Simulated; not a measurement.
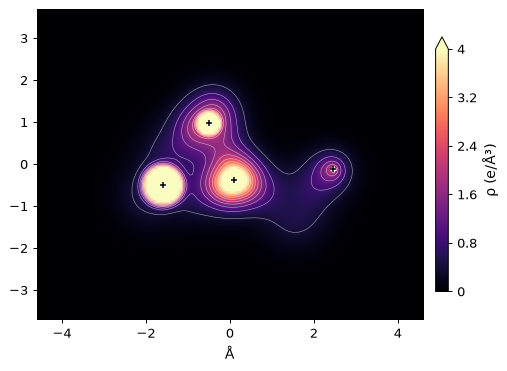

The total electron density on a plane through atoms (crosses mark nuclei in the plane).

All numbers below come from RKS PBE0-D4/def2-TZVPP.

Candidates:
A. CH$_{6}$NPSi (SMILES PN1C[SiH2]1)
B. C$_{2}$H$_{7}$BSi
C. C$_{2}$H$_{5}$AlS

> Which system is this?

Candidate A: CH$_{6}$NPSi on the plane of atoms N2, Si4 and C3, which holds N, C, Si and H. C–N (1.48 Å): ρ is about 1.8 e/Å³ halfway. Si–N (1.70 Å): ρ is about 1.1 e/Å³ halfway.

Run times: 3 timed runs behind this (PBE0-D4/def2-TZVPP single point; inputs of 9 to 11 atoms) took 4.3 to 4.7 s of wall time each, on 2 threads of Arm Neoverse V1. The hosts were shared with other jobs. The program was a development build.
